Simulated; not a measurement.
# Phonon-limited resistivity of NbCuNi in the AlB2 type

Aim: how strongly do electrons couple to phonons in NbCuNi in the AlB2 type, and what resistivity does that give?

Program: an electronic-structure code. Level of theory: DFT PBE, scalar-relativistic, plane waves, PAW; PAW set soft_1. Results are calculated unless marked as measured.

The structure was built from a prototype and need not be the compound's stable phase.

## 1. Set-up

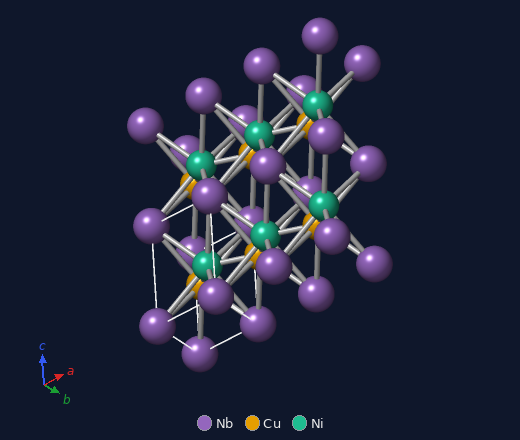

The cell as given, from a free direction (niobium purple, copper orange, nickel teal). 3×1×2 cells are drawn. Some periodic images of atoms are drawn too.

## 2. Rough relaxation

Large forces or a large pressure at the start call for a first relaxation with loose thresholds.

input.yaml reads:

```yaml
crystal:
  lattice:
    - [3.54858, 0.0, 0.0]
    - [-1.77429, 3.07316, 0.0]
    - [0.0, 0.0, 3.72601]
  atoms:
    - { symbol: Nb, position: [0.0, 0.0, 0.0] }
    - { symbol: Cu, position: [0.33333333, 0.66666667, 0.5] }
    - { symbol: Ni, position: [0.66666667, 0.33333333, 0.5] }
kpoints:
  mp_grid: { grid: [6, 6, 6] }
hamiltonian:
  xc: pbe
  pseudopotentials: { kind: paw, paw: { folder: soft_1 } }
scf:
  occupations: { method: gaussian, width: 0.1 }
output:
  forces: true
  stress: true
  eigenvalues: true
relax:
  adjacent_minimum: "off"
  f_tol: 0.05
  max_steps: 80
  cell: { stress_tol: 0.5 }
```

Run with:

```console
> dft run input.yaml --threads 4 --pin off --max-ram 12288MiB --backend cpu --events-out ev --progress --plain --runs-dir out
```

Numbers of over 12 decimals in the logs are rounded to 6 here.

The program printed:

```text
The last accepted step is kept in <dir> (removed where the run ends without a failure and the disk answers)
Engine: dft, x86_64-unknown-linux-gnu
Pseudopotentials: kind: paw
Pseudopotential: Nb, paw, valence charge 13, recommended cutoff 420 eV (normal), soft_1/Nb.paw
Pseudopotential: Cu, paw, valence charge 19, recommended cutoff 420 eV (normal), soft_1/Cu.paw
Pseudopotential: Ni, paw, valence charge 18, recommended cutoff 420 eV (normal), soft_1/Ni.paw
Functional definition: PBE
  parameter kappa = 0.804
  parameter beta = 0.066725
  exchange = pbe_x(kappa = kappa, mu = beta*pi^2/3)
  correlation = pbe_c(beta = beta)
Crystal: 3 atoms, lattice volume = 40.633 Å³
Basis set: ecut = 420 eV, 787 PW (Γ), exchange–correlation on 48×48×50 points (8 copies of the dense FFT grid, shifted against one another)
Bands: 30, of which v1, the nominal top of the filled ones, is band 25 counted from 1 (24 counted from 0)
Symmetry: 12 space group operations
Space group: P-6m2 (ITA 187), of the structure as read, at distance tolerance 3.4e-5 Å
k-points: 28 of 216 (time reversal used)
Non-local potential: Nb, projectors of the file, l = 0: 3, l = 1: 2, l = 2: 2, l = 3: 1
Non-local potential: Cu, projectors of the file, l = 0: 3, l = 1: 2, l = 2: 3, l = 3: 1
Non-local potential: Ni, projectors of the file, l = 0: 3, l = 1: 2, l = 2: 3, l = 3: 1
PAW form: soft (Blöchl's): semilocal exchange-correlation on the pseudo side does not see the compensation charge
PAW one-centre angular grid: Nb, 590 points (default); XC on 64 Gauss nodes
PAW one-centre angular grid: Cu, 590 points (default); XC on 64 Gauss nodes
PAW one-centre angular grid: Ni, 590 points (default); XC on 64 Gauss nodes
Initial density: superposition of atomic densities (chi_scale 0.1, normalization cell, long waves kept (reshape's long-wave potential 0.00 eV rms))
Initial wavefunctions: pseudopotential atomic-orbital guess
Functional: x = pbe(κ = 0.804, μ = 0.219515), c = pbe(β = 0.066725)
SCF iter   1: F=—  HF=-17020.999992 eV  |F-HF|=—  |Δ(HF+E_count)|=         —  Δρ=4.49e-1  dr2=6.01e1  ethr=3.10e-3  ⟨swp⟩=4.6  Hψ=2823  notcnv=0
preconditioner: auto → Kerker (q_TF=auto, 2.824 Å⁻¹)  [metal: Δε(μ)=0.027 eV  Ē_g=11.048 eV  σ=0.100 eV  W_gap=0.15  n_scr=20 (ndim 8)  ℏωp=33.0 eV  f_vac=0.000  D(μ)=7.19/eV (n_scr^D=120)]
SCF iter   2: F=—  HF=-17016.251332 eV  |F-HF|=—  |Δ(HF+E_count)|=    4.75e0  Δρ=1.53e-1  dr2=7.73e0  ethr=3.10e-3  ⟨swp⟩=2.9  Hψ=1967  notcnv=0  defer=7
SCF iter   3: F=—  HF=-17015.210648 eV  |F-HF|=—  |Δ(HF+E_count)|=    1.04e0  Δρ=5.27e-2  dr2=1.22e0  ethr=3.10e-3  ⟨swp⟩=2.0  Hψ=1511  notcnv=0  defer=9
SCF iter   4: F=—  HF=-17015.089592 eV  |F-HF|=—  |Δ(HF+E_count)|=   1.21e-1  Δρ=2.14e-2  dr2=2.38e-1  ethr=2.43e-3  ⟨swp⟩=2.5  Hψ=1273  notcnv=0  defer=9
SCF iter   5: F=—  HF=-17015.095849 eV  |F-HF|=—  |Δ(HF+E_count)|=   6.26e-3  Δρ=2.02e-2  dr2=8.09e-2  ethr=4.77e-4  ⟨swp⟩=2.1  Hψ=1484  notcnv=0  defer=6
SCF iter   6: F=—  HF=-17015.081379 eV  |F-HF|=—  |Δ(HF+E_count)|=   1.45e-2  Δρ=3.27e-3  dr2=4.71e-3  ethr=1.62e-4  ⟨swp⟩=2.0  Hψ=1260  notcnv=0  defer=6
SCF iter   7: F=—  HF=-17015.081535 eV  |F-HF|=—  |Δ(HF+E_count)|=   1.56e-4  Δρ=4.58e-3  dr2=8.11e-3  ethr=9.43e-6  ⟨swp⟩=2.0  Hψ=1174  notcnv=0  defer=6
SCF iter   8: F=—  HF=-17015.080709 eV  |F-HF|=—  |Δ(HF+E_count)|=   8.26e-4  Δρ=4.95e-4  dr2=9.27e-5  ethr=9.43e-6  ⟨swp⟩=2.0  Hψ=1081  notcnv=0  defer=6
SCF iter   9: F=—  HF=-17015.080701 eV  |F-HF|=—  |Δ(HF+E_count)|=   8.32e-6  Δρ=3.05e-4  dr2=3.25e-5  ethr=1.85e-7  ⟨swp⟩=2.0  Hψ=1351  notcnv=0  defer=6
SCF iter  10: F=—  HF=-17015.080730 eV  |F-HF|=—  |Δ(HF+E_count)|=   2.86e-5  Δρ=7.91e-5  dr2=2.92e-6  ethr=6.51e-8  ⟨swp⟩=2.1  Hψ=1104  notcnv=0  defer=6
SCF iter  11: F=—  HF=-17015.080729 eV  |F-HF|=—  |Δ(HF+E_count)|=   3.10e-7  Δρ=2.24e-5  dr2=1.36e-7  ethr=5.85e-9  ⟨swp⟩=2.4  Hψ=1376  notcnv=0  defer=6
SCF iter  12: F=-17015.080729 eV  HF=-17015.080729 eV  |F-HF|=4.21e-9  |Δ(HF+E_count)|=   9.11e-9  Δρ=5.77e-6  dr2=7.78e-9  ethr=2.00e-10  ⟨swp⟩=5.2  Hψ=3034  notcnv=0
SCF 1 converged in 12 iterations: F = -17015.080729 eV  dr2 = 7.78e-9
  greatest PAW one-centre occupation: 1.000 electrons in one spin orbital (limit 2), on the Ni atom at site 2 (counted from 0), in its partial waves of l = 1
relax step   1: F+E_penalty+E_count = -17015.08072920 eV  Δ(F+E_penalty+E_count) = +0.000e0 eV  max|allowed force component| = 1.002e-16 eV/Å  Δτ_max = 0.0000 Å  P = +23.805 GPa  Ω = 40.633 Å³  (12 SCF iters, dr2 threshold 1.00e-7 eV, accepted)
Crystal: 3 atoms, lattice volume = 43.304 Å³
Basis set: ecut = 420 eV, 877 PW (Γ), exchange–correlation on 48×48×50 points (8 copies of the dense FFT grid, shifted against one another)
Initial density: handed on by an earlier stage of this run
Initial wavefunctions: those handed on with the density
iter 1 solved again at ethr=6.86e-4 eV; its pass at ethr=3.10e-3 eV (dr2=3.43e-1 eV) is discarded
SCF iter   1: F=—  HF=-17015.893187 eV  |F-HF|=—  |Δ(HF+E_count)|=         —  Δρ=3.11e-2  dr2=3.47e-1  ethr=6.86e-4  ⟨swp⟩=1.5  Hψ=4952  notcnv=0
preconditioner: auto → Kerker (q_TF=auto, 2.794 Å⁻¹)  [metal: Δε(μ)=0.019 eV  Ē_g=10.566 eV  σ=0.100 eV  W_gap=0.11  n_scr=20 (ndim 8)  ℏωp=31.9 eV  f_vac=0.000  D(μ)=6.39/eV (n_scr^D=94)]
SCF iter   2: F=—  HF=-17015.858537 eV  |F-HF|=—  |Δ(HF+E_count)|=   3.47e-2  Δρ=8.56e-3  dr2=3.82e-2  ethr=6.86e-4  ⟨swp⟩=2.4  Hψ=1348  notcnv=0
SCF iter   3: F=—  HF=-17015.852094 eV  |F-HF|=—  |Δ(HF+E_count)|=   6.44e-3  Δρ=5.09e-3  dr2=1.59e-2  ethr=7.64e-5  ⟨swp⟩=2.0  Hψ=1408  notcnv=0
SCF iter   4: F=—  HF=-17015.850952 eV  |F-HF|=—  |Δ(HF+E_count)|=   1.14e-3  Δρ=2.44e-3  dr2=2.42e-3  ethr=3.18e-5  ⟨swp⟩=2.2  Hψ=1101  notcnv=0
SCF iter   5: F=—  HF=-17015.851005 eV  |F-HF|=—  |Δ(HF+E_count)|=   5.29e-5  Δρ=1.24e-3  dr2=4.42e-4  ethr=4.84e-6  ⟨swp⟩=2.3  Hψ=1278  notcnv=0
SCF iter   6: F=—  HF=-17015.850952 eV  |F-HF|=—  |Δ(HF+E_count)|=   5.34e-5  Δρ=3.04e-4  dr2=3.56e-5  ethr=8.83e-7  ⟨swp⟩=2.0  Hψ=1183  notcnv=0
SCF iter   7: F=—  HF=-17015.850947 eV  |F-HF|=—  |Δ(HF+E_count)|=   4.95e-6  Δρ=8.15e-5  dr2=3.26e-6  ethr=7.12e-8  ⟨swp⟩=2.2  Hψ=1389  notcnv=0
SCF iter   8: F=—  HF=-17015.850945 eV  |F-HF|=—  |Δ(HF+E_count)|=   1.98e-6  Δρ=3.47e-5  dr2=4.23e-7  ethr=6.53e-9  ⟨swp⟩=2.0  Hψ=1542  notcnv=0
SCF iter   9: F=—  HF=-17015.850945 eV  |F-HF|=—  |Δ(HF+E_count)|=   1.94e-7  Δρ=2.14e-5  dr2=1.28e-7  ethr=6.00e-10  ⟨swp⟩=6.6  Hψ=4047  notcnv=0
SCF iter  10: F=-17015.850945 eV  HF=-17015.850945 eV  |F-HF|=4.11e-9  |Δ(HF+E_count)|=   5.09e-8  Δρ=3.56e-6  dr2=4.61e-9  ethr=2.55e-10  ⟨swp⟩=4.3  Hψ=3053  notcnv=0
[...]
[... from here on, the SCF cycles and remarks between the steps are left out ...]
relax step   4: F+E_penalty+E_count = -17016.66688996 eV  Δ(F+E_penalty+E_count) = -3.696e-1 eV  max|allowed force component| = 3.315e-17 eV/Å  Δτ_max = 0.0000 Å  P = +0.481 GPa  Ω = 42.538 Å³  energy of the carried Pulay correction = -1.565e-3 eV  (8 SCF iters, dr2 threshold 3.00e-7 eV, accepted)
relax step   5: F+E_penalty+E_count = -17016.97714663 eV  Δ(F+E_penalty+E_count) = -3.103e-1 eV  max|allowed force component| = 1.927e-17 eV/Å  Δτ_max = 0.0000 Å  P = +0.702 GPa  Ω = 41.603 Å³  energy of the carried Pulay correction = -1.206e-3 eV  (8 SCF iters, dr2 threshold 3.00e-7 eV, accepted)
relax step   6: F+E_penalty+E_count = -17017.24531576 eV  Δ(F+E_penalty+E_count) = -2.682e-1 eV  max|allowed force component| = 4.240e-17 eV/Å  Δτ_max = 0.0000 Å  P = +1.537 GPa  Ω = 40.541 Å³  energy of the carried Pulay correction = -7.572e-4 eV  (6 SCF iters, dr2 threshold 3.00e-7 eV, accepted)
relax step   7: F+E_penalty+E_count = -17017.40330697 eV  Δ(F+E_penalty+E_count) = -1.580e-1 eV  max|allowed force component| = 4.395e-17 eV/Å  Δτ_max = 0.0000 Å  P = +3.139 GPa  Ω = 39.468 Å³  energy of the carried Pulay correction = -2.908e-4 eV  (7 SCF iters, dr2 threshold 3.00e-7 eV, accepted)
relax step   8: F+E_penalty+E_count = -17017.41455675 eV  Δ(F+E_penalty+E_count) = -1.125e-2 eV  max|allowed force component| = 9.483e-17 eV/Å  Δτ_max = 0.0000 Å  P = -1.221 GPa  Ω = 40.093 Å³  energy of the carried Pulay correction = -6.955e-4 eV  (7 SCF iters, dr2 threshold 3.00e-7 eV, accepted)
relax step   9: F+E_penalty+E_count = -17017.41530124 eV  Δ(F+E_penalty+E_count) = -7.445e-4 eV  max|allowed force component| = 4.934e-17 eV/Å  Δτ_max = 0.0000 Å  P = +0.425 GPa  Ω = 39.771 Å³  energy of the carried Pulay correction = -5.141e-4 eV  (6 SCF iters, dr2 threshold 3.00e-7 eV, accepted)
relax step  10: F+E_penalty+E_count = -17017.41554123 eV  Δ(F+E_penalty+E_count) = -2.400e-4 eV  max|allowed force component| = 2.776e-17 eV/Å  Δτ_max = 0.0000 Å  P = -0.008 GPa  Ω = 39.868 Å³  energy of the carried Pulay correction = -5.656e-4 eV  (6 SCF iters, dr2 threshold 3.00e-7 eV, accepted)
relax step  11: F+E_penalty+E_count = -17017.50840678 eV  Δ(F+E_penalty+E_count) = -9.287e-2 eV  max|allowed force component| = 2.159e-17 eV/Å  Δτ_max = 0.0000 Å  P = +3.633 GPa  Ω = 39.868 Å³  stress off target by 5.41e0 GPa  SCF on the basis re-selected at this cell (its energy is not comparable with the rows above)  (7 SCF iters)
relax step  12: F+E_penalty+E_count = -17017.52620647 eV  Δ(F+E_penalty+E_count) = -1.780e-2 eV  max|allowed force component| = 6.014e-17 eV/Å  Δτ_max = 0.0000 Å  P = +1.051 GPa  Ω = 40.388 Å³  energy of the carried Pulay correction = -2.316e-4 eV  (6 SCF iters, dr2 threshold 3.00e-7 eV, accepted)
relax step  13: F+E_penalty+E_count = -17017.52779095 eV  Δ(F+E_penalty+E_count) = -1.584e-3 eV  max|allowed force component| = 3.238e-17 eV/Å  Δτ_max = 0.0000 Å  P = +0.097 GPa  Ω = 40.600 Å³  energy of the carried Pulay correction = -3.248e-4 eV  (6 SCF iters, dr2 threshold 3.00e-7 eV, accepted)
iter 1 solved again at ethr=5.61e-8 eV; its pass at ethr=3.10e-3 eV (dr2=2.80e-5 eV) is discarded
SCF iter   1: F=—  HF=-17017.527142 eV  |F-HF|=—  |Δ(HF+E_count)|=         —  Δρ=1.00e-3  dr2=8.64e-6  ethr=5.61e-8  ⟨swp⟩=3.0  Hψ=5359  notcnv=0
preconditioner: auto → none  [metal: Δε(μ)=0.038 eV  Ē_g=10.828 eV  σ=0.100 eV  W_gap=0.21  n_scr=8 (ndim 8)  ℏωp=33.0 eV  f_vac=0.000  D(μ)=3.64/eV (n_scr^D=44)]
SCF iter   2: F=—  HF=-17017.527853 eV  |F-HF|=—  |Δ(HF+E_count)|=   7.11e-4  Δρ=5.00e-4  dr2=2.14e-6  ethr=1.73e-8  ⟨swp⟩=1.0  Hψ=840  notcnv=0
SCF iter   3: F=—  HF=-17017.528093 eV  |F-HF|=—  |Δ(HF+E_count)|=   2.40e-4  Δρ=1.23e-5  dr2=3.12e-8  ethr=4.28e-9  ⟨swp⟩=1.0  Hψ=840  notcnv=0
iter 4 did not close the SCF: its close was put off for the readings that it lacked (scf_convergence_deferred on its scf_iter line)
SCF iter   4: F=-17017.528093 eV  HF=-17017.528093 eV  |F-HF|=6.48e-10  |Δ(HF+E_count)|=   3.17e-8  Δρ=1.13e-6  dr2=1.73e-10  ethr=6.24e-11  ⟨swp⟩=2.1  Hψ=1181  notcnv=0
iter 5 did not close the SCF: its close was put off for the readings that it lacked (scf_convergence_deferred on its scf_iter line)
SCF iter   5: F=-17017.528093 eV  HF=-17017.528093 eV  |F-HF|=3.64e-12  |Δ(HF+E_count)|=  6.91e-10  Δρ=3.40e-7  dr2=2.57e-11  ethr=1.00e-12  ⟨swp⟩=2.1  Hψ=1193  notcnv=0
SCF iter   6: F=-17017.528093 eV  HF=-17017.528093 eV  |F-HF|=7.28e-12  |Δ(HF+E_count)|=  1.46e-11  Δρ=1.39e-7  dr2=3.94e-12  ethr=1.00e-12  ⟨swp⟩=2.0  Hψ=2253  notcnv=0
SCF 14 converged in 6 iterations: F = -17017.528093 eV  dr2 = 3.94e-12
relax step  14: F+E_penalty+E_count = -17017.52809344 eV  Δ(F+E_penalty+E_count) = -3.025e-4 eV  max|allowed force component| = 2.467e-17 eV/Å  Δτ_max = 0.0000 Å  P = +0.096 GPa  Ω = 40.600 Å³  stress off target by 9.96e-2 GPa  SCF on the basis re-selected at this cell (its energy is not comparable with the rows above)  (6 SCF iters)
basis re-selected at this cell: Δ(F+E_penalty+E_count) = -3.025e-4 eV, ΔP = -0.001 GPa vs the last step (what re-selecting the basis moved, of the pressure what is left beyond the Pulay correction that the steps carried, after the strain that the cell walked since its last selection, with what the two solves' SCF thresholds leave and, on support functions, any second-order correction that the steps lacked; it is no m [...]
SCF converged after 6 iterations
Free energy (F): -17017.528093 eV
Harris-Foulkes:  -17017.528093 eV  (|F-HF|=7.28e-12)
Internal energy: -17017.509882 eV  (E = F + TS)
E sigma→0 (E₀):  -17017.518988 eV
Entropy (-TS):   -0.018212 eV (-6.071 meV/atom)
Fermi energy:    17.392659 eV
--- Per-component energies (eV) ---
  E_band       = -719.017866
  E_kinetic    = 975.903244
  E_local      = -8584.267944  (includes V_loc(G=0)·N_el)
  E_nonlocal   = 860.385261
  E_hartree    = 3958.256996
  E_xc         = -348.710222
  E_vxc        = -436.846743  (∫ρ·V_xc dr)
  E_paw        = -6549.549845  (= ΣΔE_a)
  E_vpaw       = -1450.707514  (= ΣTr[D̂ρ^β])
  E_aug_tail   = 0.002064  (compensation charges beyond the density's cutoff)
  E_ewald      = -7329.529435
  E_smearing   = -0.018212  (= −TS)
  E_closure    = 0.000000  (closes the sum)
  Σ components = -17017.528093   (vs F -17017.528093, Δ=0.00e0)
--- Forces (eV/Å), atoms counted from 1 ---
  atom   1  Nb     0.00000000     0.00000000     0.00000000
  atom   2  Cu     0.00000000     0.00000000     0.00000000
  atom   3  Ni    -0.00000000    -0.00000000    -0.00000000
  max |Σ_I F_I| component: 1.16e-17 eV/Å
--- Stress (GPa, compression-positive) ---
        0.099594       0.000000      -0.000000
        0.000000       0.099594      -0.000000
       -0.000000       0.000000       0.089593
  P = ⅓ Tr σ = 0.0963 GPa (0.963 kbar)
--- Band table (eV; the first three rows and the last of 28) ---
  k-point 0: bands = [... 21 lower, 16.1501, 16.3427, 16.3427, 16.4868, 16.4868, 21.4060, 21.4060, 22.8984, ... 1 higher]
  k-point 1: bands = [... 21 lower, 16.0392, 16.0392, 17.1816, 17.3225, 17.3225, 19.9065, 19.9065, 23.1292, ... 1 higher]
  k-point 2: bands = [... 21 lower, 15.7151, 16.2206, 18.5759, 18.5759, 18.9258, 18.9258, 19.1920, 23.8471, ... 1 higher]
  k-point 27: bands = [... 21 lower, 16.4857, 16.5843, 17.2878, 17.4230, 17.6083, 20.0653, 21.4151, 22.3363, ... 1 higher]
--- Relaxed structure (12 steps of the walk, 12 accepted, 2 SCFs on fresh bases) ---
  F+E_penalty+E_count = -17017.52809344 eV   max|allowed force component| = 2.467e-17 eV/Å   (the final SCF, on the basis selected at the relaxed cell)
  cell:  # Å, volume = 40.5998 Å³
    - [4.214097, 3.6943608955653264e-17, 6.8258771705255894e-18]
    - [-2.107048, 3.649515, -3.4129385852627916e-18]
    - [7.167173450946116e-18, 0, 2.639880]
  atoms:
    - { symbol: Nb, position: [0, 0, 0] }
    - { symbol: Cu, position: [0.333333, 0.666667, 0.5] }
    - { symbol: Ni, position: [0.666667, 0.333333, 0.5] }
```

Elapsed: 33 s, on 4 threads of Intel Xeon Platinum 8488C (Sapphire Rapids), shared host; peak memory 0.48 GiB.

This run has no spin polarisation, although Ni can carry a moment.

Step by step:

```
step  energy less that of the first step (eV)  largest force component (eV/Å)  pressure (GPa)  volume (Å³)
   1                                   0.0000                          0.0000           23.81        40.63
   2                                  -0.7702                          0.0000            5.16        43.30
   3                                  -1.2166                          0.0000            1.34        43.25
   4                                  -1.5862                          0.0000            0.48        42.54
   5                                  -1.8964                          0.0000            0.70        41.60
   6                                  -2.1646                          0.0000            1.54        40.54
   7                                  -2.3226                          0.0000            3.14        39.47
   8                                  -2.3338                          0.0000           -1.22        40.09
   9                                  -2.3346                          0.0000            0.43        39.77
  10                                  -2.3348                          0.0000           -0.01        39.87
 11*                                  -2.4277                          0.0000            3.63        39.87
  12                                  -2.4455                          0.0000            1.05        40.39
  13                                  -2.4471                          0.0000            0.10        40.60
 14*                                  -2.4474                          0.0000            0.10        40.60
```

Relaxation steps marked * repeat the geometry before them on a plane-wave basis chosen anew for their cell, so energy and pressure can jump there.

Forces are held to the 12 operations that the run works with; a distortion that breaks them can't arise in this run.

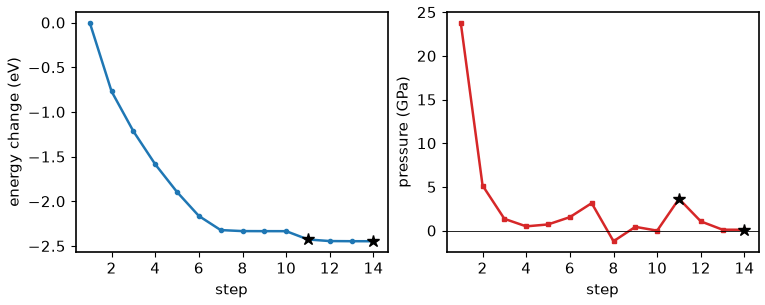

Energy and pressure along the relaxation. Stars mark steps on a basis chosen anew.

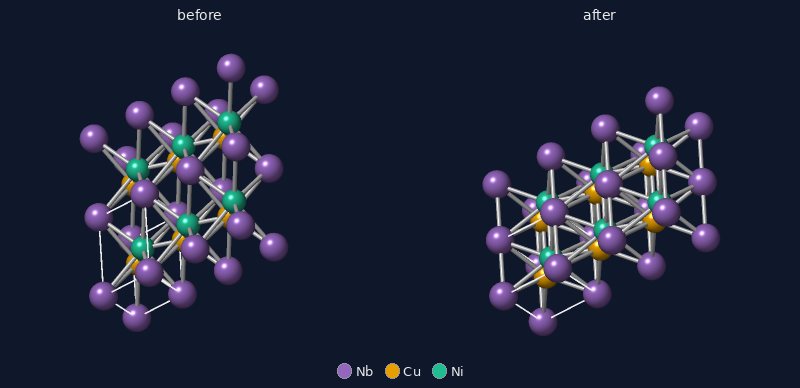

The structure before and after the relaxation, drawn at the same scale.

```
     cell as run  before  after   change
           a (Å)   3.549  4.214  +18.8 %
           b (Å)   3.549  4.214  +18.8 %
           c (Å)   3.726  2.640  -29.1 %
volume (Å³/atom)   13.54  13.53   -0.1 %
```

The relaxed structure:

```xyz
3
Lattice="4.2141 0.0000 0.0000 -2.1070 3.6495 0.0000 0.0000 0.0000 2.6399" Properties=species:S:1:pos:R:3 pbc="T T T"
Nb    0.0000    0.0000    0.0000
Cu    0.0000    2.4330    1.3199
Ni    2.1070    1.2165    1.3199
```

This step gave:

```yaml
pressure: 0.09626 GPa
volume_per_atom: 13.53 Å³/atom
metallic_on_mesh: yes
gap_on_the_k_mesh: 0 eV
```

The largest force is now zero by symmetry and the largest stress component 0.100 GPa.

[end of part 1 of 4]

[Logs are printed without paths, hosts, clocks, repeated set-up lines and the standing remarks that a program may print on its own settings, such as how far it seeks lower states.]

[Hosts, paths, dates, database ids (printed as entryN), source tags and the programs' standing remarks are cut or masked in the printed files.]
